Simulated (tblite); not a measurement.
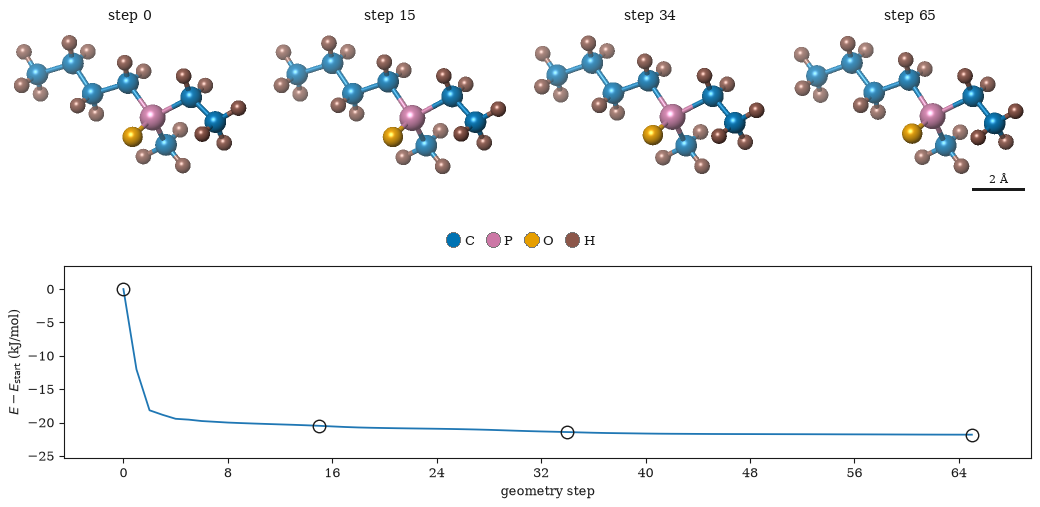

Frames of a relaxation of C₇H₁₇OP, marked on the history of the run. Style: ball-and-stick. Shown at a tilt.

Computed with GFN2-xTB geometry optimisation, gas phase (tblite 0.8.0). 

> Describe the path.

The largest move after the best rigid fit is that of an H atom, 0.25 Å. Largest moves by element: H 0.25 Å, C 0.15 Å, O 0.13 Å, P 0.05 Å. Some distances before and after: C–P 1.786 → 1.847 Å, O–P 1.513 → 1.469 Å, C–C 1.508 → 1.527 Å, C–H 1.106 → 1.092 Å. Among the angles between lasting bonds that change: C–C–P 114.8° → 109.6°, P–C–C 114.0° → 110.0°, C–C–H 108.8° → 111.6°. The energy falls by 21.8 kJ/mol in 65 geometry steps. From step 0 to 15: a C atom moves most (0.05 Å), energy −20.5 kJ/mol. From step 15 to 34: an H atom moves most (0.14 Å), energy −0.93 kJ/mol. From step 34 to 65: an H atom moves most (0.09 Å), energy −0.39 kJ/mol.

```csv
step,"E − E(0), kJ/mol"
0,0.00
1,-12.04
2,-18.17
3,-18.85
4,-19.44
5,-19.57
6,-19.78
7,-19.89
8,-20.01
9,-20.08
10,-20.15
13,-20.34
16,-20.59
19,-20.79
22,-20.89
24,-20.94
27,-21.05
30,-21.22
33,-21.38
36,-21.53
39,-21.63
42,-21.69
45,-21.72
48,-21.73
51,-21.75
53,-21.76
56,-21.78
59,-21.79
62,-21.81
65,-21.82
```

Time and hardware: the GFN2-xTB geometry optimisation behind this (26 atoms in its input) took 0.64 s (wall time) on one thread of Arm Neoverse V1, with a peak memory of 0.18 GiB. The host was shared with other jobs.
